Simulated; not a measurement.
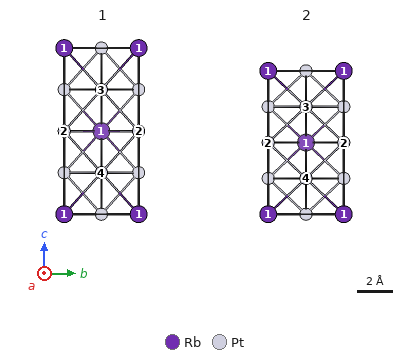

Two geometries of crystalline RbPt₃ (built on the TiAl3 (D0_22)_139 type) (coarse preliminary run), drawn at one scale. One is the start of a relaxation, the other its converged end. A ball-and-stick model of the conventional cell (2 times the calculation's cell), seen along the a axis. Lengths and directions refer to the drawn axes.

Method: DFT PBE, scalar-relativistic, plane waves, PAW. (plane-wave cutoff 420 eV; k-point mesh 6 × 6 × 6; occupations gaussian; smearing width 0.1 eV; no spin polarisation; cell and atoms relaxed; force threshold 0.04 eV/Å; at most 70 steps)

**Which geometry has the lower energy?**

Structure 2 is the relaxed one. Case: TiAl3 (D0_22) type (I4/mmm, No. 139). The energy falls by 99.7 meV per atom in 4 accepted moves (5 points after the start). All forces vanish by symmetry, so only the cell relaxes. Pressure: −7.47 GPa at the start and 0.06 GPa at the end. The SCF was repeated once at an unchanged geometry on a basis and grid sized afresh for the cell, which shifted the energy by 0.5 meV per atom at most. The atoms keep their places relative to the cell (all moves are under 0.005 Å). The volume changes by −11.1 %, with a = b 4.271 → 4.336 Å (+1.5 %), c 9.541 → 8.229 Å (−13.8 %). Some distances before and after: Rb1–Pt3 3.202 → 2.989 Å, Pt2–Pt3 3.202 → 2.989 Å, Pt3–Pt4 3.020 → 3.066 Å, Rb1–Pt2 3.020 → 3.066 Å. The space group stays I4/mmm (No. 139). The run took 28 s on 1 thread of Intel(R) Xeon(R) 6975P-C (Granite Rapids) (shared host), peak memory 0.44 GiB.
